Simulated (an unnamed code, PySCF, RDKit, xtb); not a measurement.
# Which structure has the formula C2H5CuOSi?

Task: start from the formula C2H5CuOSi, draw up candidate structures, narrow them down in stages, and characterise the one that lies lowest at 298.15 K.

Plan: many cheap relaxations first (GFN2-xTB), then density-functional screening, relaxation at PBE-D3(BJ)/def2-SVP, vibrations and a final energy. The numbers are computed, not measured.

7 further runs of the same task are left out: 7 set aside as unsound or not needed.

### 1 Possible bonding patterns

All bonding patterns within simple valence rules are listed by program: one Lewis structure each, at most two rings and one unusual centre or charged pair. O–O, O–halogen and N–halogen bonds and N–N–N chains are not drawn. That gives 102 candidates.

c008 O/C=[C](/[SiH3])[Cu]; c026 O[Si]1([Cu])CC1; c038 C/[C]([Cu])=[SiH]/O; c040 [SiH3]/C=C/[O][Cu]; c043 O[C@]1([Cu])C[SiH2]1; c048 O[Si@@H]1C[C@@H]1[Cu]; c054 C/[SiH]=[C](\O)[Cu]; c074 O/[SiH]=C/[CH2][Cu]; c076 O[Si@H]1C[C@@H]1[Cu]; c080 O[C@H]1C[Si@@H]1[Cu]; c086 C/C=[Si](\O)[Cu]; c095 C[Si@@H]1O[C@@H]1[Cu]; c096 C/[SiH]=[C](/O)[Cu]; c103 OC/[SiH]=[CH]/[Cu]; c113 [Cu][SiH]1COC1; c129 O=C[C@H]([SiH3])[Cu]; c146 [Cu][CH2][Si@@H]1CO1; c158 [Cu][O][SiH]1CC1; c165 OC/C=[SiH]\[Cu]; c183 C=[Si](O)[CH2][Cu]; c184 [Cu][SiH2][C@@H]1CO1; c186 C/C=[SiH]/[O][Cu]; c206 O/C=[C](\[SiH3])[Cu]; c211 C=C[Si@H](O)[Cu]; c220 C=C(O)[SiH2][Cu]; c234 C/[C]([Cu])=[SiH]\O; c235 CO[C](=[SiH2])[Cu]; c236 C[SiH2][C](=O)[Cu]; c268 C/[Si](O)=[CH]\[Cu]; c278 C=[C]([Cu])[SiH2]O; c279 [Cu][C@@H]1C[SiH2]O1; c302 [SiH3]/C=C\[O][Cu]; c311 C=[SiH]C[O][Cu]; c313 C=[SiH]O[CH2][Cu]; c316 O=C[SiH2][CH2][Cu]; c318 O/[C]([Cu])=C\[SiH3]; c319 O/[C]([Cu])=C/[SiH3]; c324 O/C=C\[SiH2][Cu]; c326 O/C=[SiH]/[CH2][Cu]; c353 [Cu][Si@@H]1CCO1; and 62 more.

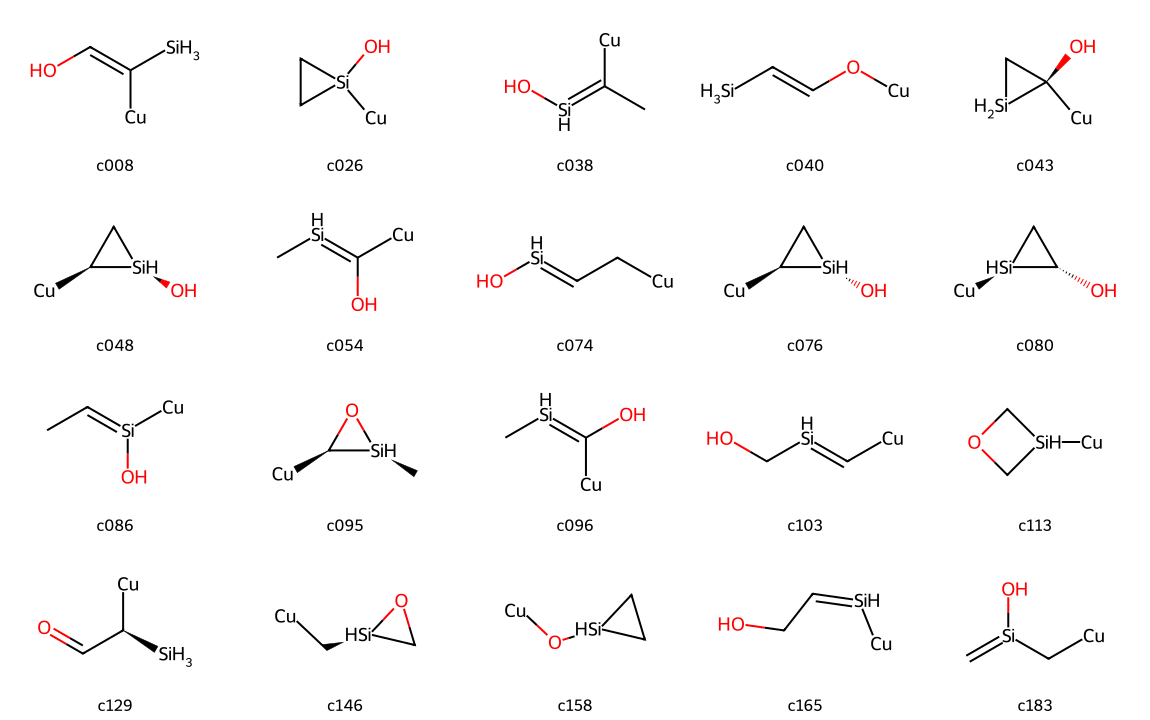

Structural formulas of the candidates (the first 20).

Candidates are built by distance geometry, with a force field where one applies, in up to four conformers (letters a to d). 6 starts with atoms placed at random are added, to find patterns that the rules miss.

### 2 First filter: tight binding

All 158 starts are relaxed the same way. One of them, c572a (enumerated, embedded by distance geometry and UFF), in full:

Contents of start.xyz:

```xyz
10
c572a
C     -1.863432     0.691961    -0.179319
C      0.931568     0.966855    -1.491579
Cu     0.371493     0.107472    -4.662935
O      1.451288     1.435745    -0.202061
Si    -0.711313     0.573013    -1.587197
H     -2.845952     0.330699    -0.485552
H     -1.896359     1.733664     0.199938
H     -1.490146    -0.032136     0.658978
H      1.549747     0.943230    -2.328857
H      0.853052     1.470932     0.625915
```

Command:

```
xtb start.xyz --gfn 2 --opt
```

Log, cut to the lines that bear on the results:

```text
* xtb version 6.7.1
[...]
          :  # basis functions                  37          :
[...]
          :  # electrons                        34          :
[...]
          :  Hamiltonian                  GFN2-xTB          :
[...]
          :  net charge                          0          :
          :  unpaired electrons                  0          :
[...]
   *** convergence criteria satisfied after 15 iterations ***
[...]
   *** GEOMETRY OPTIMIZATION CONVERGED AFTER 15 ITERATIONS ***
[...]
   *** convergence criteria satisfied after 3 iterations ***
[...]
         ::                     SUMMARY                     ::
         :::::::::::::::::::::::::::::::::::::::::::::::::::::
         :: total energy             -16.414157039231 Eh    ::
         :: gradient norm              0.000726985668 Eh/a0 ::
         :: HOMO-LUMO gap              2.205969190816 eV    ::
         ::.................................................::
         :: SCC energy               -16.553892569761 Eh    ::
         :: -> isotropic ES            0.034938216575 Eh    ::
         :: -> anisotropic ES          0.006001827614 Eh    ::
         :: -> anisotropic XC         -0.011437272367 Eh    ::
         :: -> dispersion             -0.006587671645 Eh    ::
         :: repulsion energy           0.139735530530 Eh    ::
         :: add. restraining           0.000000000000 Eh    ::
         :: total charge              -0.000000000000 e     ::
         :::::::::::::::::::::::::::::::::::::::::::::::::::::
[...]
        17        2.0000           -0.2813125              -7.6549 (HOMO)
        18                         -0.2002447              -5.4489 (LUMO)
[...]
          | TOTAL ENERGY              -16.414157039231 Eh   |
          | GRADIENT NORM               0.000726985668 Eh/α |
          | HOMO-LUMO GAP               2.205969190816 eV   |
           -------------------------------------------------
[...]
```

### 3 The minima found

157 of the 158 relaxations converged; 9 ended on a minimum already found. 148 distinct structures remain, the lowest 22 here:

| label | start | SMILES after | spin | energy (kcal/mol) | note |
| --- | --- | --- | --- | --- | --- |
| c875 | random | [CH3][CH2][Cu][Si][O] ‡ | singlet | 0.0 |  |
| c783a | drawn | [CH2][CH][O][SiH][CuH] ‡ | singlet | 4.7 | bonds changed |
| c657b | drawn | CC[Si](=O)[Cu] | singlet | 14.9 |  |
| c657a | drawn | CC[Si](=O)[Cu] | singlet | 15.5 |  |
| c302a | drawn | [CH]1[CH][SiH2][CuH][O]1 ‡ | singlet | 29.8 | bonds changed |
| c448a | drawn | C[C@H]([Cu])[SiH]=O | singlet | 37.3 |  |
| c448b | drawn | C[C@H]([Cu])[SiH]=O | singlet | 37.5 |  |
| c646a | drawn | C=C[SiH2][O][Cu] | singlet | 37.7 |  |
| c646b | drawn | C=C[SiH2][O][Cu] | singlet | 38.4 |  |
| c957a | drawn | C[Si](=O)[CH2][Cu] | singlet | 38.7 |  |
| c483a | drawn | O=[SiH]C[CH2][Cu] | singlet | 40.2 |  |
| c353a | drawn | [Cu][Si@@H]1CCO1 | singlet | 42.6 |  |
| c504a | drawn | C=CO[SiH2][Cu] | singlet | 43.0 |  |
| c504b | drawn | C=CO[SiH2][Cu] | singlet | 43.2 |  |
| c961a | drawn | [CH3][CH][SiH][O][Cu] ‡ | singlet | 46.4 |  |
| c721b | drawn | [SiH3]O/C=[CH]\[Cu] | singlet | 47.1 |  |
| c398a | drawn | [CuH][O]1[CH2][CH][SiH]1 ‡ | singlet | 47.2 | bonds changed |
| c721a | drawn | [SiH3]O/C=[CH]\[Cu] | singlet | 47.7 |  |
| c862b | drawn | [SiH3]O/C=[CH]/[Cu] | singlet | 48.2 |  |
| c862a | drawn | [SiH3]O/C=[CH]/[Cu] | singlet | 49.9 |  |
| c427b | drawn | C=[C]([Cu])O[SiH3] | singlet | 50.1 |  |
| c158a | drawn | [Cu][O][SiH]1CC1 | singlet | 50.9 |  |

‡ marks the bonded skeleton alone, with all bonds drawn single: no Lewis structure was assigned that passes a check against the bond lengths.

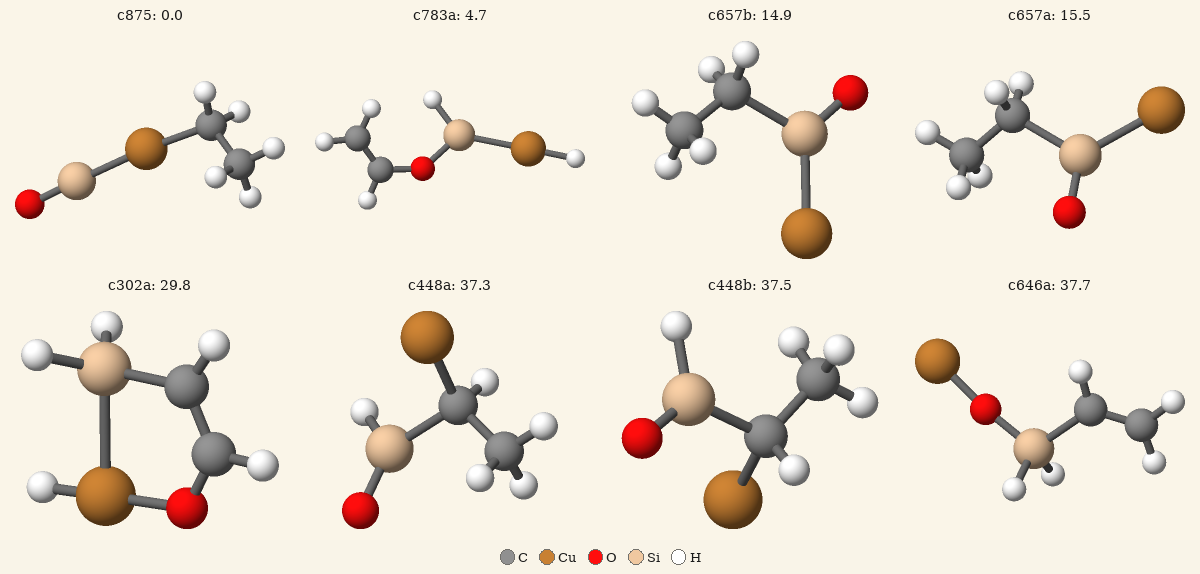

The 8 lowest minima that did not fall apart, with their GFN2-xTB energies in kcal/mol.

### 4 Screening with a density functional

A choice of the minima (the low ones first, few conformers of a pattern, up to a cap) and the lowest that fell apart get a single point at r2SCAN-D4/def2-SVP on the tight-binding geometry, and one at HF/STO-3G for comparison. The lowest singlets are also tried as triplets at the same geometry (label ending in t). The first, c875:

Contents of input.yaml:

```yaml
crystal:
  periodic: [false, false, false]
  atoms:
    - {symbol: C, position_ang: [-1.178336, -1.068230, -0.590114]}
    - {symbol: C, position_ang: [-0.598203, 0.135005, 0.188087]}
    - {symbol: Cu, position_ang: [1.276455, 0.748356, -0.324943]}
    - {symbol: O, position_ang: [4.690442, 1.604847, -1.537349]}
    - {symbol: Si, position_ang: [3.313198, 1.274944, -1.025930]}
    - {symbol: H, position_ang: [-0.665133, -0.142357, 1.256038]}
    - {symbol: H, position_ang: [-1.248529, -0.848533, -1.655866]}
    - {symbol: H, position_ang: [-0.549239, -1.952034, -0.471222]}
    - {symbol: H, position_ang: [-1.344788, 0.942279, 0.083367]}
    - {symbol: H, position_ang: [-2.180568, -1.326356, -0.238877]}
basis:
  gaussian:
    orbitals: def2-SVP
hamiltonian:
  xc: r2scan
  dispersion: d4
scf:
  lower_state_search: off
```

Command:

```
dft run input.yaml --threads 2 --pin off --max-ram 4350MiB --events-out events.jsonl --progress --plain --runs-dir runs
```

Log, cut to the lines that bear on the results:

```text
Warning: RAYON_NUM_THREADS=2 ignored (pool sized by the plan → 2); use --threads N
Functional definition: r2SCAN
  name "r2SCAN"
[...]
1329 factors; their error is unknown
[...]
mean field -56705.19768986 eV, -2083.8775789388 hartree, gradient 6.1e-6 eV, S^2 0.000000; 0 other end points of the search recorded, 0 dependent functions left out
reference -56705.19770695 eV, -2083.8775795669 hartree; 34, 34 occupied and 82, 82 virtual orbitals, 1329 factors
Total energy: -56705.24656873 eV, -2083.8793752042 hartree
Checks for a lower state left out: stability, starts, cluster_reference, orbital_swaps, neighbouring_geometries, increment
```

Wall time 2.9 s (2 threads of Arm Neoverse V1, shared host).

Relative energies in kcal/mol, each column from its lowest structure that stays in one piece:

| label | SMILES | spin | GFN2-xTB | HF/STO-3G | r2SCAN-D4/def2-SVP |
| --- | --- | --- | --- | --- | --- |
| c657b | CC[Si](=O)[Cu] | singlet | 14.9 | 0.1 | 0.0 |
| c657a | CC[Si](=O)[Cu] | singlet | 15.5 | 0.0 | 0.6 |
| c875 | [CH3][CH2][Cu][Si][O] ‡ | singlet | 0.0 | 17.4 | 7.7 |
| c783a | [CH2][CH][O][SiH][CuH] ‡ | singlet | 4.7 | 3.2 | 33.1 |
| c657bt | CC[Si](=O)[Cu] | triplet | – | – | 50.4 |
| c875t | [CH3][CH2][Cu][Si][O] ‡ | triplet | – | – | 67.3 |
| c359 | [CH2][CH][CuH2].[O][Si] ‡ | singlet | 53.4 | 48.0 | 89.7 |

‡ marks the bonded skeleton alone, with all bonds drawn single: no Lewis structure was assigned that passes a check against the bond lengths.

### 5 A second chance for lost patterns

Some ordinary bonding patterns rearranged or fell apart under GFN2-xTB. Their starts are relaxed at r2SCAN-D4/def2-SVP instead (label ending in r). The first, c184ar:

Contents of input.yaml:

```yaml
crystal:
  periodic: [false, false, false]
  atoms:
    - {symbol: C, position_ang: [-0.741028, -0.635501, -1.631167]}
    - {symbol: C, position_ang: [-0.943416, 0.831874, -1.762045]}
    - {symbol: Cu, position_ang: [-1.035805, 0.140371, 1.746944]}
    - {symbol: O, position_ang: [-2.016783, -0.101442, -1.666298]}
    - {symbol: Si, position_ang: [-0.343121, -1.310908, 0.033832]}
    - {symbol: H, position_ang: [-1.005019, -2.636439, 0.234469]}
    - {symbol: H, position_ang: [1.166652, -1.473405, 0.189536]}
    - {symbol: H, position_ang: [-0.538470, -1.197874, -2.575128]}
    - {symbol: H, position_ang: [-0.823348, 1.438864, -0.797472]}
    - {symbol: H, position_ang: [-0.851584, 1.201752, -2.703892]}
basis:
  gaussian: {orbitals: def2-SVP}
scf: {lower_state_search: "off"}
relax: {f_tol: 0.01}
hamiltonian: {xc: r2scan, dispersion: d4}
```

Command:

```
dft run input.yaml --threads 2 --pin off --max-ram 4350MiB --events-out events.jsonl --progress --plain --runs-dir runs
```

Log, cut to the lines that bear on the results:

```text
Warning: RAYON_NUM_THREADS=2 ignored (pool sized by the plan → 2); use --threads N
[...]
[... 2 set-up lines as earlier in the session ...]
[...]
1329 factors; their error is unknown
[...]
mean field -56703.27212380 eV, -2083.8068156913 hartree, gradient 8.6e-6 eV, S^2 0.000000; 0 other end points of the search recorded, 0 dependent functions left out
[...]
reference -56703.27214038 eV, -2083.8068163008 hartree; 34, 34 occupied and 82, 82 virtual orbitals, 1329 factors
[...]
Atom 6 at     1.217571    -1.268730     0.192409 Å, force     0.000420     0.000412    -0.001136 eV/Å
Atom 7 at    -0.936354    -1.263421    -2.431715 Å, force    -0.001988     0.001647    -0.001714 eV/Å
Atom 8 at    -0.387188     1.447094    -0.957321 Å, force     0.001394     0.003286     0.001199 eV/Å
Atom 9 at    -0.791100     1.207953    -2.753125 Å, force     0.002784     0.004487    -0.002043 eV/Å
Dipole moment:    -0.089526     0.390456     0.158352 e Å
Checks for a lower state left out: stability, starts, cluster_reference, orbital_swaps, neighbouring_geometries, increment
```

It took 57 s on 2 threads of Arm Neoverse V1, shared host.

Energies at r2SCAN-D4/def2-SVP after that relaxation, from the lowest structure of the screen (which was not relaxed at this level):

| label | SMILES | spin | energy (kcal/mol) |
| --- | --- | --- | --- |
| c184ar | [Cu][SiH2][C@@H]1CO1 | singlet | 40.2 |
| c398ar | [H]1[Cu][O]2[CH2][CH][SiH]12 ‡ | singlet | 55.0 |

‡ marks the bonded skeleton alone, with all bonds drawn single: no Lewis structure was assigned that passes a check against the bond lengths.

### 6 Third filter: density-functional geometries

3 candidates are relaxed at PBE-D3(BJ)/def2-SVP (chosen among the lowest in one piece). The first, c657b:

Contents of input.yaml:

```yaml
crystal:
  periodic: [false, false, false]
  atoms:
    - {symbol: C, position_ang: [0.900547, 2.024596, -1.416098]}
    - {symbol: C, position_ang: [0.161625, 1.515354, -0.183384]}
    - {symbol: Cu, position_ang: [-2.142610, 0.534567, -2.682757]}
    - {symbol: O, position_ang: [-2.227261, 0.154073, 0.741086]}
    - {symbol: Si, position_ang: [-1.538111, 0.644730, -0.523840]}
    - {symbol: H, position_ang: [1.131020, 1.205496, -2.097536]}
    - {symbol: H, position_ang: [0.299109, 2.756968, -1.955148]}
    - {symbol: H, position_ang: [1.838992, 2.501729, -1.137289]}
    - {symbol: H, position_ang: [0.806791, 0.817160, 0.354119]}
    - {symbol: H, position_ang: [-0.009661, 2.350875, 0.498832]}
basis:
  gaussian: {orbitals: def2-SVP}
hamiltonian: {xc: pbe, dispersion: d3bj}
scf: {lower_state_search: "off"}
relax: {f_tol: 0.003}
```

Command:

```
dft run input.yaml --threads 2 --pin off --max-ram 4350MiB --events-out events.jsonl --progress --plain --runs-dir runs
```

Log, cut to the lines that bear on the results:

```text
Warning: RAYON_NUM_THREADS=2 ignored (pool sized by the plan → 2); use --threads N
[...]
Functional definition: PBE
  name "PBE"
[...]
1329 factors; their error is unknown
[...]
mean field -56693.16545798 eV, -2083.4354025730 hartree, gradient 4.9e-7 eV, S^2 0.000000; 0 other end points of the search recorded, 0 dependent functions left out
[...]
reference -56693.16550631 eV, -2083.4354043490 hartree; 34, 34 occupied and 82, 82 virtual orbitals, 1329 factors
[...]
Atom 6 at     0.233471     2.733534    -1.990470 Å, force    -0.000147    -0.000145    -0.000060 eV/Å
Atom 7 at     1.840604     2.511129    -1.235001 Å, force     0.000391     0.000059     0.000036 eV/Å
Atom 8 at     0.819958     0.802189     0.405602 Å, force    -0.000427    -0.000457    -0.000142 eV/Å
Atom 9 at    -0.012301     2.364776     0.550558 Å, force     0.000432    -0.000202    -0.000570 eV/Å
Dipole moment:     0.416630     0.309509    -0.881049 e Å
Checks for a lower state left out: stability, starts, cluster_reference, orbital_swaps, neighbouring_geometries, increment
```

Run time: 15 s. Hardware: 2 threads of Arm Neoverse V1, shared host.

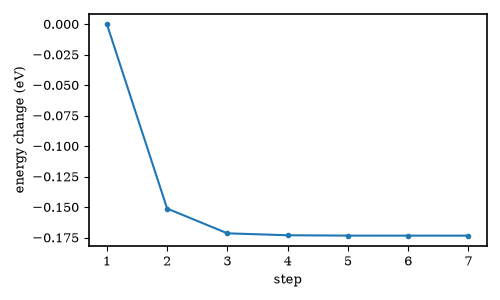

Energy along the run, all evaluated steps.

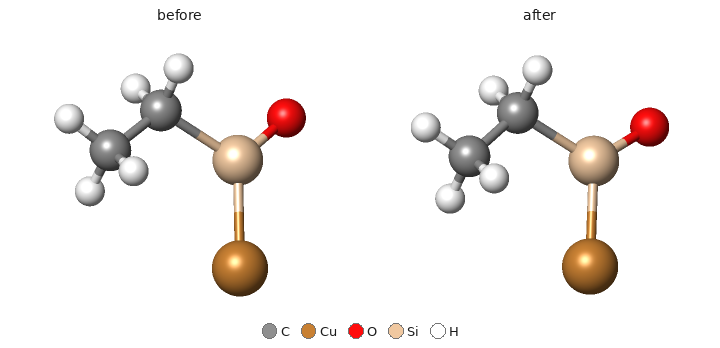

Before and after, at one scale.

After the run. Bond lengths: C1–C2 1.528 Å, C2–Si5 1.912 Å, Cu3–Si5 2.208 Å, O4–Si5 1.563 Å, C1–H6 1.111 Å, C1–H7 1.111 Å, C1–H8 1.109 Å, C2–H9 1.112 Å, C2–H10 1.112 Å. Some angles: C1–C2–Si5 113.1°, C2–Si5–Cu3 111.1°, C2–Si5–O4 122.2°, Cu3–Si5–O4 126.7°, C1–C2–H9 112.3°, C1–C2–H10 112.3°, Si5–C2–H9 106.3°, Si5–C2–H10 106.3°, C2–C1–H6 111.5°, C2–C1–H7 111.5°.

(Continued in part 2 of 3.)
